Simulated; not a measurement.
**Li(100) with 4 thermally displaced layers, 2x2: scattering by thermal displacements**

Wanted: the phonon-limited resistivity of Li at 80 K by the Landauer route. The measured value for the pure metal at this temperature is 1 µΩ cm (CRC Handbook of Chemistry and Physics, 84th ed., 2003, Electrical Resistivity of Pure Metals).

Method: plane-wave DFT, PBE, PAW files; ballistic transport by layer matching (Landauer), zero bias; PAW set soft_1.

## Step 1: Set-up

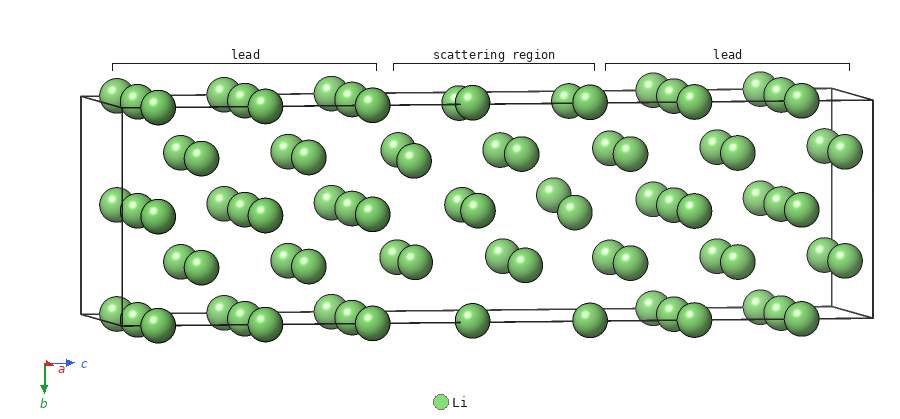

The cell as given, from the side, with the c axis across the page (lithium green). Some periodic images of atoms are drawn too.

The cell holds 56 atoms: 56 Li. Cell: a = 7.020 Å, b = 7.020 Å, c = 24.570 Å, α = 90.0°, β = 90.0°, γ = 90.0°. It derives from Li. Regions: lead, 40 atoms (40 Li); scattering region, 16 atoms (16 Li). The structure is stacked along c, and the current runs across the ab planes.

## Step 2: With 4 displaced layers

Each atom of 4 layers is moved at random, by amounts drawn from a normal law 0.1429 Å wide in each direction from the Debye model (344 K) at 80 K. The layers about the cell's end stay perfect and serve as the lead. Disorder leaves little or no symmetry, which makes such runs dear. Energies from -0.05 to 0.05 eV in steps of 0.05 eV are too few for the program's thermal sum, so it prints no conductance; for a metal the transmission near the Fermi level serves, at a fraction of the cost.

The input, input.yaml:

```yaml
crystal:
  lattice:
    - [7.02, 0.0, 0.0]
    - [0.0, 7.02, 0.0]
    - [0.0, 0.0, 24.57]
  atoms:
    - { symbol: Li, position: [0.0, 0.0, 0.0357142857] }
    - { symbol: Li, position: [0.0, 0.5, 0.0357142857] }
    - { symbol: Li, position: [0.5, 0.0, 0.0357142857] }
    - { symbol: Li, position: [0.5, 0.5, 0.0357142857] }
    - { symbol: Li, position: [0.25, 0.25, 0.1071428571] }
    - { symbol: Li, position: [0.25, 0.75, 0.1071428571] }
    - { symbol: Li, position: [0.75, 0.25, 0.1071428571] }
    - { symbol: Li, position: [0.75, 0.75, 0.1071428571] }
    - { symbol: Li, position: [0.0, 0.0, 0.1785714286] }
    - { symbol: Li, position: [0.0, 0.5, 0.1785714286] }
    - { symbol: Li, position: [0.5, 0.0, 0.1785714286] }
    - { symbol: Li, position: [0.5, 0.5, 0.1785714286] }
    - { symbol: Li, position: [0.25, 0.25, 0.25] }
    - { symbol: Li, position: [0.25, 0.75, 0.25] }
    - { symbol: Li, position: [0.75, 0.25, 0.25] }
    - { symbol: Li, position: [0.75, 0.75, 0.25] }
    - { symbol: Li, position: [0.0, 0.0, 0.3214285714] }
    - { symbol: Li, position: [0.0, 0.5, 0.3214285714] }
    - { symbol: Li, position: [0.5, 0.0, 0.3214285714] }
    - { symbol: Li, position: [0.5, 0.5, 0.3214285714] }
    - { symbol: Li, position: [0.2525595817, 0.247310645, 0.3965821573] }
    - { symbol: Li, position: [0.2521355281, 0.7390949882, 0.3949603583] }
    - { symbol: Li, position: [0.7765464792, 0.2692804173, 0.3887638711] }
    - { symbol: Li, position: [0.724238893, 0.7373115476, 0.3930975152] }
    - { symbol: Li, position: [0.9526676542, 0.9955458987, 0.4570388808] }
    - { symbol: Li, position: [0.9850926998, 0.4889201233, 0.4624459564] }
    - { symbol: Li, position: [0.5083798628, 0.0212232044, 0.4635380932] }
    - { symbol: Li, position: [0.5278180926, 0.4864581473, 0.4663302705] }
    - { symbol: Li, position: [0.2683926009, 0.2519138769, 0.5313897269] }
    - { symbol: Li, position: [0.2312357648, 0.7406817418, 0.5369950493] }
    - { symbol: Li, position: [0.7294464669, 0.2457416604, 0.5347881544] }
    - { symbol: Li, position: [0.7610103877, 0.7543699722, 0.5377813089] }
    - { symbol: Li, position: [0.9866895345, 0.9973613608, 0.6117028457] }
    - { symbol: Li, position: [0.0304028661, 0.4743682855, 0.6159485856] }
    - { symbol: Li, position: [0.5273989668, 0.0159057255, 0.6086810617] }
    - { symbol: Li, position: [0.4936092445, 0.5296819895, 0.6185446877] }
    - { symbol: Li, position: [0.25, 0.25, 0.6785714286] }
    - { symbol: Li, position: [0.25, 0.75, 0.6785714286] }
    - { symbol: Li, position: [0.75, 0.25, 0.6785714286] }
    - { symbol: Li, position: [0.75, 0.75, 0.6785714286] }
    - { symbol: Li, position: [0.0, 0.0, 0.75] }
    - { symbol: Li, position: [0.0, 0.5, 0.75] }
    - { symbol: Li, position: [0.5, 0.0, 0.75] }
    - { symbol: Li, position: [0.5, 0.5, 0.75] }
    - { symbol: Li, position: [0.25, 0.25, 0.8214285714] }
    - { symbol: Li, position: [0.25, 0.75, 0.8214285714] }
    - { symbol: Li, position: [0.75, 0.25, 0.8214285714] }
    - { symbol: Li, position: [0.75, 0.75, 0.8214285714] }
    - { symbol: Li, position: [0.0, 0.0, 0.8928571429] }
    - { symbol: Li, position: [0.0, 0.5, 0.8928571429] }
    - { symbol: Li, position: [0.5, 0.0, 0.8928571429] }
    - { symbol: Li, position: [0.5, 0.5, 0.8928571429] }
    - { symbol: Li, position: [0.25, 0.25, 0.9642857143] }
    - { symbol: Li, position: [0.25, 0.75, 0.9642857143] }
    - { symbol: Li, position: [0.75, 0.25, 0.9642857143] }
    - { symbol: Li, position: [0.75, 0.75, 0.9642857143] }
kpoints:
  mp_grid: { grid: [3, 3, 1] }
hamiltonian:
  xc: pbe
  pseudopotentials: { kind: paw, paw: { folder: soft_1 } }
scf:
  occupations: { method: fermi_dirac, width: 0.1 }
output:
  transmission: { leads: [[0, 4]], kmesh: [6, 6], e_range: [-0.05, 0.05], de: 0.05 }
  write_potential: true
  write_density: true
  volumetric_format: npy
  elf: true
```

Run with:

```
dft run input.yaml --threads 4 --pin off --max-ram 15360MiB --backend cpu --events-out ev --progress --plain --runs-dir out
```

Numbers of over 12 decimals in the logs are rounded to 6 here.

What it wrote:

```text
Engine: dft, x86_64-unknown-linux-gnu
Pseudopotentials: kind: paw
Pseudopotential: Li, paw, valence charge 3, recommended cutoff 420 eV (normal), soft_1/Li.paw
Functional definition: PBE
  parameter kappa = 0.804
  parameter beta = 0.066725
  exchange = pbe_x(kappa = kappa, mu = beta*pi^2/3)
  correlation = pbe_c(beta = beta)
Crystal: 56 atoms, lattice volume = 1210.819 Å³
Basis set: ecut = 420 eV, 23719 PW (Γ)
Bands: 140, of which v1, the nominal top of the filled ones, is band 84 counted from 1 (83 counted from 0)
Symmetry: 1 space group operations
Space group: P1 (ITA 1), of the structure as read, at distance tolerance 1.1e-4 Å
k-points: 5 of 9 (time reversal used)
Non-local potential: Li, projectors of the file, l = 0: 3, l = 1: 2, l = 2: 1
PAW form: soft (Blöchl's): semilocal exchange-correlation on the pseudo side does not see the compensation charge
PAW one-centre angular grid: Li, 110 points (default); XC on 96 Gauss nodes
Initial density: superposition of atomic densities (chi_scale 0.1, normalization cell)
Initial wavefunctions: pseudopotential atomic-orbital guess
Functional: x = pbe(κ = 0.804, μ = 0.219515), c = pbe(β = 0.066725)
SCF iter   1: F=—  HF=-11463.181724 eV  |F-HF|=—  |Δ(HF+E_count)|=         —  Δρ=4.16e-3  dr2=1.13e0  ethr=3.10e-3  ⟨swp⟩=10.8  Hψ=4380  notcnv=0  defer=59
preconditioner: auto → Kerker (q_TF=auto, 1.963 Å⁻¹)  [metal: Δε(μ)=0.059 eV  Ē_g=3.812 eV  σ=0.100 eV  W_gap=0.15  n_scr=138 (ndim 8)  ℏωp=8.0 eV  f_vac=0.000  D(μ)=26.19/eV (n_scr^D=138)]
SCF iter   2: F=—  HF=-11462.683840 eV  |F-HF|=—  |Δ(HF+E_count)|=   4.98e-1  Δρ=2.89e-3  dr2=4.95e-1  ethr=6.75e-4  ⟨swp⟩=2.2  Hψ=855  notcnv=0  defer=91
SCF iter   3: F=—  HF=-11462.553860 eV  |F-HF|=—  |Δ(HF+E_count)|=   1.30e-1  Δρ=3.87e-4  dr2=1.66e-2  ethr=2.94e-4  ⟨swp⟩=2.0  Hψ=798  notcnv=0  defer=91
SCF iter   4: F=—  HF=-11462.550294 eV  |F-HF|=—  |Δ(HF+E_count)|=   3.57e-3  Δρ=1.75e-4  dr2=9.54e-4  ethr=9.88e-6  ⟨swp⟩=1.0  Hψ=602  notcnv=0  defer=91
SCF iter   5: F=—  HF=-11462.550183 eV  |F-HF|=—  |Δ(HF+E_count)|=   1.11e-4  Δρ=4.46e-5  dr2=6.49e-5  ethr=5.68e-7  ⟨swp⟩=1.2  Hψ=603  notcnv=0  defer=91
SCF iter   6: F=—  HF=-11462.550227 eV  |F-HF|=—  |Δ(HF+E_count)|=   4.41e-5  Δρ=6.74e-6  dr2=1.90e-6  ethr=3.86e-8  ⟨swp⟩=2.0  Hψ=1145  notcnv=0  defer=98
SCF iter   7: F=-11462.550227 eV  HF=-11462.550227 eV  |F-HF|=3.49e-8  |Δ(HF+E_count)|=   1.45e-7  Δρ=1.59e-6  dr2=9.06e-8  ethr=5.95e-11  ⟨swp⟩=12.6  Hψ=3089  notcnv=0
SCF 1 converged in 7 iterations: F = -11462.550227 eV  dr2 = 9.06e-8
  greatest PAW one-centre occupation: 1.000 electrons in one spin orbital (limit 2), on the Li atom at site 22 (counted from 0), in its partial waves of l = 0
transmission: 72 of 640 steps passed
transmission: 132 of 640 steps passed
[...]
transmission: 640 of 640 steps passed
SCF converged after 7 iterations
Free energy (F): -11462.550227 eV
Harris-Foulkes:  -11462.550227 eV  (|F-HF|=3.49e-8)
Internal energy: -11461.686980 eV  (E = F + TS)
E sigma→0 (E₀):  -11462.118603 eV
Entropy (-TS):   -0.863247 eV (-15.415 meV/atom)
Fermi energy:    0.766729 eV
--- Per-component energies (eV) ---
  E_band       = -5161.639414
  E_kinetic    = 866.559625
  E_local      = -7970.897511  (includes V_loc(G=0)·N_el)
  E_nonlocal   = -1109.905888
  E_hartree    = 2304.710872
  E_xc         = -455.502634
  E_vxc        = -587.422903  (∫ρ·V_xc dr)
  E_paw        = -1344.358918  (= ΣΔE_a)
  E_vpaw       = -969.404823  (= ΣTr[D̂ρ^β])
  E_aug_tail   = 0.014360  (compensation charges beyond the density's cutoff)
  E_ewald      = -3752.306887
  E_smearing   = -0.863247  (= −TS)
  E_closure    = -0.000000  (closes the sum)
  Σ components = -11462.550227   (vs F -11462.550227, Δ=0.00e0)
--- Band table (eV; the first three rows and the last of 5) ---
  k-point 0: bands = [... 80 lower, 0.3537, 0.3654, 0.3899, 0.4053, 0.4228, 0.9268, 0.9303, 0.9327, ... 52 higher]
  k-point 1: bands = [... 80 lower, 0.6110, 0.6249, 0.6346, 0.6531, 0.7456, 0.7464, 0.7762, 0.7826, ... 52 higher]
  k-point 2: bands = [... 80 lower, 0.6086, 0.6228, 0.6359, 0.6445, 0.7463, 0.7492, 0.7779, 0.7895, ... 52 higher]
  k-point 4: bands = [... 80 lower, 0.2725, 0.2951, 0.8512, 0.8754, 1.0472, 1.0685, 1.4060, 1.4174, ... 52 higher]
--- Transmission ---
  basis      : 437 plane waves across, 32 finite elements along
  points     : 20, standing for a mesh of 6 x 6
  energies   : 3 from -0.050000 to 0.050000 eV about the Fermi level, 0.050000 eV apart; the leads are filled to 0.000000 eV, and channels, transmission and decay are at 0.000000 eV
  crystal 0  : Li4, at the sites [0, 4], period 1.7550 Å, over 17.55 Å; its Hamiltonian steps by up to 6.7 meV
    offset         : up to 0.0000 Å between an atom of the period and one for which it stands
    channels       : 4.777778e0 a spin
    conductance    : none, the energies end too early or step too widely for 300 K: set another output.transmission.e_range or a lower de, or, where they end at an eighth of basis.ecutwfc, a higher one
  junction   : crystal 0 to crystal 0, 0.70 to 23.51 Å
    transmission   : 4.496626e0 a spin
    conductance    : none, the energies end too early or step too widely for 300 K: set another output.transmission.e_range or a lower de, or, where they end at an eighth of basis.ecutwfc, a higher one
```

Wall time 6.9 min (4 threads of AMD EPYC 9R14 (Zen 4), shared host); peak memory 3.2 GiB; 22 min of CPU time.

In the SCF lines HF is the Harris–Foulkes energy and dr2 the Hartree energy of the density residual, in eV; the loop may stop once dr2 is under the threshold and the program's other checks hold. Hψ counts applications of the Hamiltonian.

Numbers from this step:

| Item | Value |
| --- | --- |
| free energy | -11462.5502 eV |
| energy at zero smearing | -11462.1186 eV |
| Fermi energy | 0.7667 eV |
| cell area | 49.28 Å² |
| transmission per spin nearest the Fermi level | 4.497 |
| open channels per spin nearest the Fermi level | 4.778 |
| step of the lead's potential | 6.7 meV |

Per spin. Table of transmission, zone mean by energy, zero at the Fermi level:

```
energy (eV)  transmission, zone mean
    -0.0500                     4.51
     0.0000                     4.50
     0.0500                     4.72
```

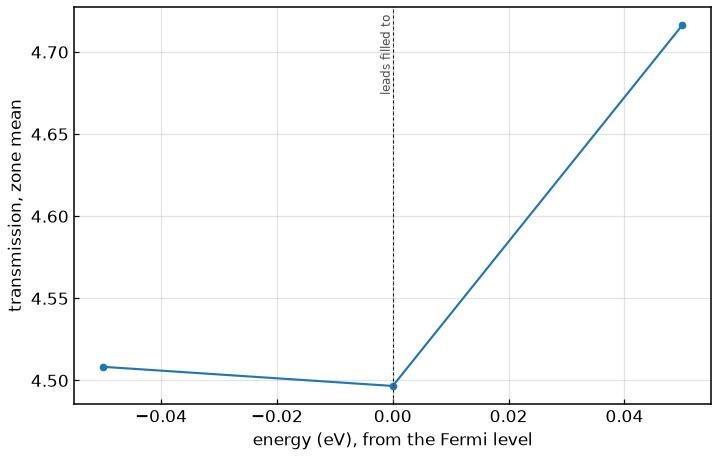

Transmission, zone mean, plotted against energy.

Per spin. Open channels, zone mean, lead against energy, zero at the Fermi level:

```
energy (eV)  open channels, zone mean, lead
    -0.0500                            4.69
     0.0000                            4.78
     0.0500                            4.92
```

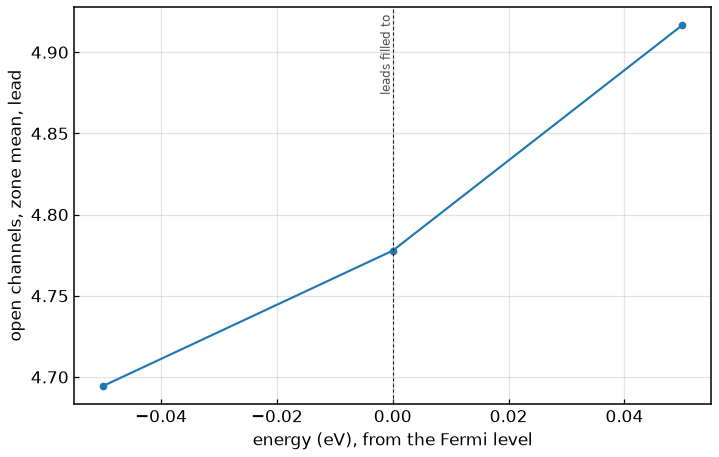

Open channels, zone mean, lead against energy.

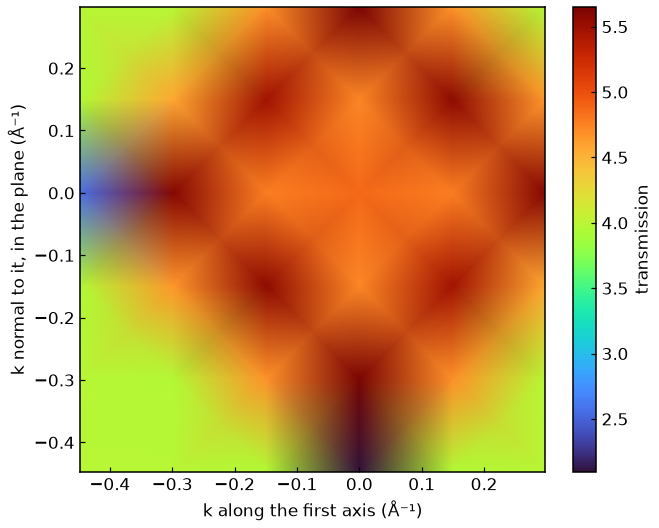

Transmission over k1 and k2. At 0.0000 eV from the Fermi level.

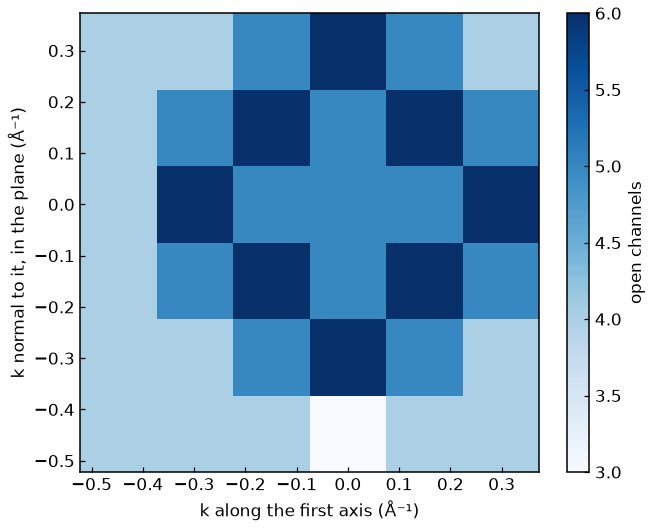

Open channels over k1 and k2. At 0.0000 eV from the Fermi level.

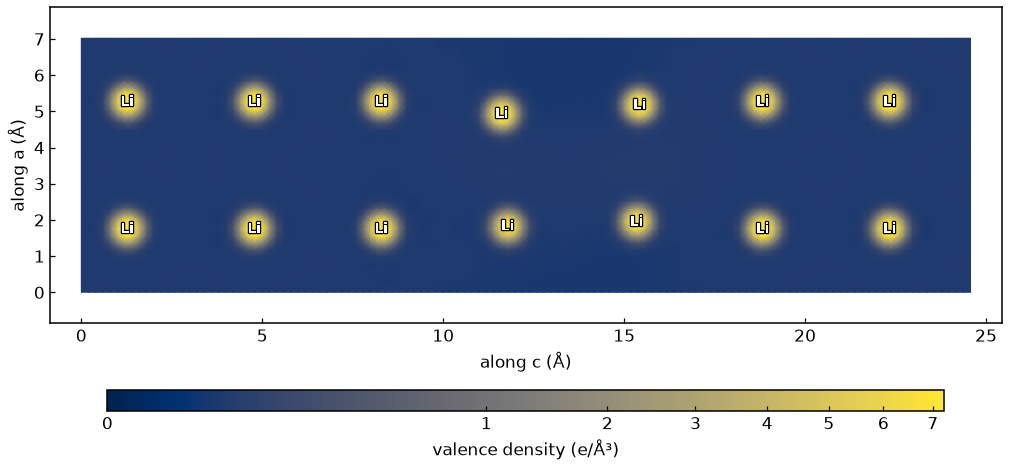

Valence density in the ca plane at fractional y = 0.000, with atoms of Li within 0.2 Å of it. It is the smooth field of the valence electrons, not physical close to the nuclei. The map starts off the cell's origin, so that atoms lie inside it. The colour scale is stretched toward low values.

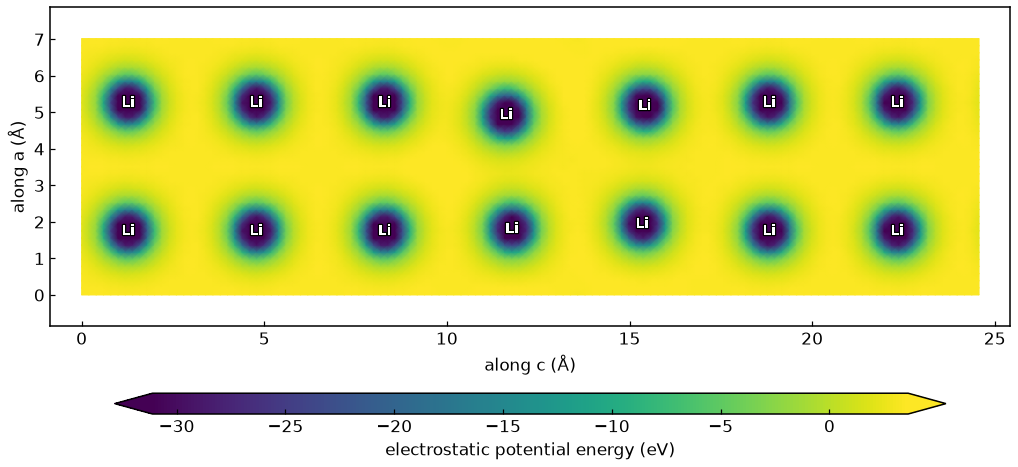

Electrostatic potential energy in the ca plane at fractional y = 0.000, with atoms of Li within 0.2 Å of it. With pseudopotentials it is smooth inside the atoms' cores, unlike the true potential. The map starts off the cell's origin, so that atoms lie inside it.

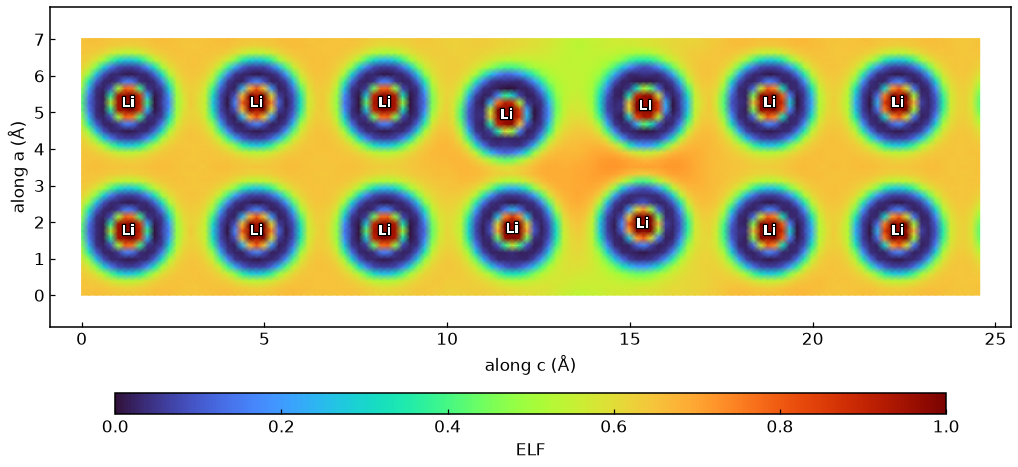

ELF in the ca plane at fractional y = 0.000, with atoms of Li within 0.2 Å of it. It is the smooth field of the valence electrons, not physical close to the nuclei. The map starts off the cell's origin, so that atoms lie inside it.

Over the solved energies the transmission per spin lies between 4.50 and 4.72, out of 4.80 channels of the lead on average (up to 4.92).

(Part 1 of 3 ends here.)

[Logs are printed without paths, hosts, clocks, repeated set-up lines and the standing remarks that a program may print on its own settings, such as how far it seeks lower states.]

[Hosts, paths, dates, database ids (printed as entryN), source tags and the programs' standing remarks are cut or masked in the printed files.]
